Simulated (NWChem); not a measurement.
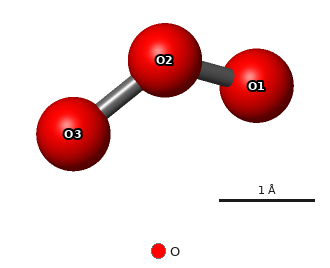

The structure as given in the input (ball-and-stick view, seen at a tilt; atoms are numbered from 1 in the order of the input). Bond lengths as drawn: O–O 1.24 Å.

**Single-point calculation, with input and output: O₃**

System: O₃.
Method: CCSD(T)/def2-SVP, RHF (NWChem 7.3.0).

**The input**
```
start o3
memory 2200 mb
geometry units angstroms noautosym nocenter noautoz
 O    -3.614580   -0.057070   -2.530530
 O    -3.505500   -0.280030   -1.317720
 O    -2.917080   -1.308440   -0.959050
end
basis spherical bse
 O library def2-SVP
end
scf
 thresh 1e-08
 maxiter 80
 print low
end
ccsd
 freeze core 3
 maxiter 60
end
task ccsd(t) energy
```

Machine: 1 thread of Intel Xeon @ 2.50GHz (Skylake/Cascade Lake), 16 GiB of memory available, shared host.

Launched with:
```bash
nwchem o3.nw > o3.out
```

**The program's output**
```
Northwest Computational Chemistry Package (NWChem) 7.3.0
             --------------------------------------------------------

           Job information
           ---------------

    nwchem branch   = 7.3.0
    use scalapack   = T
    input           = o3.nw
    prefix          = o3.
    data base       = ./o3.db
    status          = startup
    nproc           =        1

           Memory information
           ------------------

    heap     =     72089598 doubles =      550.0 Mbytes
    stack    =     72089595 doubles =      550.0 Mbytes
    global   =    144179200 doubles =     1100.0 Mbytes (distinct from heap & stack)
    total    =    288358393 doubles =     2200.0 Mbytes
    verify   = yes
    hardfail = no

           Directory information
           ---------------------

  0 permanent = .
  0 scratch   = .

                                NWChem Input Module
                                -------------------

 Scaling coordinates for geometry "geometry" by  1.889725989
 (inverse scale =  0.529177249)

                             Geometry "geometry" -> ""
                             -------------------------

 Output coordinates in angstroms (scale by  1.889725989 to convert to a.u.)

  No.       Tag          Charge          X              Y              Z
 ---- ---------------- ---------- -------------- -------------- --------------
    1 O                    8.0000    -3.61458000    -0.05707000    -2.53053000
    2 O                    8.0000    -3.50550000    -0.28003000    -1.31772000
    3 O                    8.0000    -2.91708000    -1.30844000    -0.95905000

      Atomic Mass
      -----------

      O                 15.994910

 Effective nuclear repulsion energy (a.u.)      70.6416899013

            Nuclear Dipole moment (a.u.)
            ----------------------------
        X                 Y               Z
 ---------------- ---------------- ----------------
  -151.7398568283   -24.8769576260   -72.6758379592

            XYZ format geometry
            -------------------
     3
 geometry
 O                    -3.61458000    -0.05707000    -2.53053000
 O                    -3.50550000    -0.28003000    -1.31772000
 O                    -2.91708000    -1.30844000    -0.95905000

 ==============================================================================
                                internuclear distances
 ------------------------------------------------------------------------------
       center one      |      center two      | atomic units |  angstroms
 ------------------------------------------------------------------------------
    2 O                |   1 O                |     2.33938  |     1.23795
    3 O                |   2 O                |     2.33938  |     1.23795
 ------------------------------------------------------------------------------
                         number of included internuclear distances:          2
 ==============================================================================

 ==============================================================================
                                 internuclear angles
 ------------------------------------------------------------------------------
        center 1       |       center 2       |       center 3       |  degrees
 ------------------------------------------------------------------------------
    1 O                |   2 O                |   3 O                |   118.38
 ------------------------------------------------------------------------------
                            number of included internuclear angles:          1
 ==============================================================================

                      Basis "ao basis" -> "" (spherical)
                      -----
  [basis functions not shown]

 Summary of "ao basis" -> "" (spherical)
 ------------------------------------------------------------------------------
       Tag                 Description            Shells   Functions and Types
 ---------------- ------------------------------  ------  ---------------------
 O                          def2-SVP                 6       14   3s2p1d

                                 NWChem SCF Module
                                 -----------------

  ao basis        = "ao basis"
  functions       =    42
  atoms           =     3
  closed shells   =    12
  open shells     =     0
  charge          =   0.00
  wavefunction    = RHF
  input vectors   = atomic
  output vectors  = ./o3.movecs
  use symmetry    = F
  symmetry adapt  = F

 Forming initial guess at       0.0s

 Starting SCF solution at       0.1s

       Final RHF  results
       ------------------

         Total SCF energy =   -224.069046891237
      One-electron energy =   -448.086126928446
      Two-electron energy =    153.375390135876
 Nuclear repulsion energy =     70.641689901333

        Time for solution =      1.0s

                   Four-Index Transformation
                   -------------------------
          Number of basis functions:             42
          Number of shells:                      18
          Number of occupied orbitals:           12
          Number of occ. correlated orbitals:     9
          Block length:                          16
          Superscript MO index range:      4 -   12
          Subscript MO index range:        4 -   42
          MO coefficients read from:  ./o3.movecs
          Number of operator matrices in core:   90
          Half-transformed integrals produced

     Pass:    1     Index range:    4  -   12     Time:      0.19
 ------------------------------------------
 MP2 Energy (coupled cluster initial guess)
 ------------------------------------------
 Reference energy:           -224.069046891237008
 MP2 Corr. energy:             -0.618464623218462
 Total MP2 energy:           -224.687511514455480

 ****************************************************************************
              the segmented parallel ccsd program:    1 nodes
 ****************************************************************************

 level of theory    ccsd(t)
 number of core         3
 number of occupied     9
 number of virtual     30
 number of deleted      0
 total functions       42
 number of shells      18
 basis label          566

   ***** ccsd parameters *****
   iprt   =     0
   convi  =  0.100E-05
   maxit  =    60
   mxvec  =     5
 memory            144175500
  Using  1 OpenMP thread(s) in CCSD
  Failed reading restart vector from ./o3.t2
  Using MP2 initial guess vector

 iter     correlation     delta       rms       T2     Non-T2      Main
             energy      energy      error      ampl     ampl      Block
                                                time     time      time
   1     -0.5624675587 -5.625D-01  8.306D-02     0.54     0.00     0.50
   2     -0.6021547274 -3.969D-02  8.942D-02     0.53     0.00     0.49
   3     -0.5953296586  6.825D-03  1.666D-02     0.53     0.00     0.49
   4     -0.5983609801 -3.031D-03  2.774D-03     0.53     0.00     0.49
   5     -0.5993280108 -9.670D-04  2.687D-03     0.53     0.00     0.49
   6     -0.5995287048 -2.007D-04  3.310D-04     0.53     0.00     0.49
   7     -0.5994467525  8.195D-05  2.471D-04     0.54     0.00     0.49
   8     -0.5994471514 -3.989D-07  1.647D-04     0.53     0.00     0.49
   9     -0.5994386089  8.542D-06  2.847D-05     0.54     0.00     0.50
  10     -0.5994429202 -4.311D-06  1.616D-05     0.53     0.00     0.49
  11     -0.5994417840  1.136D-06  6.933D-06     0.54     0.00     0.50
  12     -0.5994423451 -5.611D-07  3.576D-06     0.53     0.00     0.49
  13     -0.5994424806 -1.354D-07  1.293D-06     0.53     0.00     0.49
  14     -0.5994424723  8.258D-09  6.041D-07     0.53     0.00     0.49
                  *************converged*************

 -----------
 CCSD Energy
 -----------
 Reference energy:            -224.069046891237008
 CCSD corr. energy:             -0.599442472301664
 Total CCSD energy:           -224.668489363538669

 --------------------------------
 Spin Component Scaled (SCS) CCSD
 --------------------------------
 Same spin contribution:                 -0.137843968628517
 Same spin scaling factor:                1.130000000000000
 Opposite spin contribution:             -0.461598503673148
 Opposite spin scaling fact.:             1.270000000000000
 SCS-CCSD correlation energy:            -0.741993784215122
 Total SCS-CCSD energy:                -224.811040675452119
 memory            144175500

*********triples calculation*********

nkpass=    1; nvpass=    1; memdrv=          54210; memtrn=         634376; memavail=      144175212
 memory available/node                      144175212
 total number of virtual orbitals        30
 number of virtuals per integral pass    30
 number of integral evaluations           1
 number of occupied per triples pass      9
 number of triples passes                 1

 commencing integral evaluation        1 at           7.67
  symmetry use  F
 commencing triples evaluation - blocking       1
 Time for integral evaluation pass     1        0.40
 Time for triples evaluation pass      1        0.68

 pseudo-e(mp4)  -0.32845059458195E-01
 pseudo-e(mp5)   0.26485400265141E-02
        e(t)    -0.30196519431681E-01

 --------------
 CCSD(T) Energy
 --------------
 Reference energy:                    -224.069046891237008

 CCSD corr. energy:                     -0.599442472301664
 T(CCSD) corr. energy:                  -0.032845059458195
 Total CCSD+T(CCSD) energy:           -224.701334422996865

 CCSD corr. energy:                     -0.599442472301664
 (T) corr. energy:                      -0.030196519431681
 Total CCSD(T) energy:                -224.698685882970352

 routine      calls  cpu(0)   cpu-min  cpu-ave  cpu-max   i/o
 aoccsd          1     0.01     0.01     0.01     0.01    0.00
 iterdrv         1     0.01     0.01     0.01     0.01    0.00
 pampt          14     0.04     0.04     0.04     0.04    0.00
 t2pm           14     0.08     0.08     0.08     0.08    0.00
 sxy            14     0.09     0.09     0.09     0.09    0.00
 ints       407946     5.59     5.59     5.59     5.59    0.00
 t2eri        2394     0.78     0.78     0.78     0.78    0.00
 idx2         2394     0.31     0.31     0.31     0.31    0.00
 idx34          14     0.04     0.04     0.04     0.04    0.00
 ht2pm          14     0.08     0.08     0.08     0.08    0.00
 itm            14     0.35     0.35     0.35     0.35    0.00
 pdiis          14     0.01     0.01     0.01     0.01    0.00
 triples         1     0.00     0.00     0.00     0.00    0.00
 rdtrpo          1     0.00     0.00     0.00     0.00    0.00
 trpmos          1     0.40     0.40     0.40     0.40    0.00
 trpdrv          1     0.07     0.07     0.07     0.07    0.00
 dovvv       24300     0.30     0.30     0.30     0.30    0.00
 doooo       24300     0.12     0.12     0.12     0.12    0.00
 tengy       21870     0.17     0.17     0.17     0.17    0.00
 Total                 8.45     8.45     8.45     8.45    0.00

 Task  times  cpu:        9.8s     wall:        9.8s
 Total times  cpu:        9.9s     wall:        9.9s
```

**Summary**

```tsv
quantity	value
outcome	converged
total energy	−224.698686 hartree
SCF energy	−224.069047 hartree
MP2 energy	−224.687512 hartree
CCSD energy	−224.668489 hartree
correlation energy	−0.629639 hartree
(T) correction	−0.030197 hartree
basis functions	42
wall time	11 s
peak memory	0.11 GiB
```
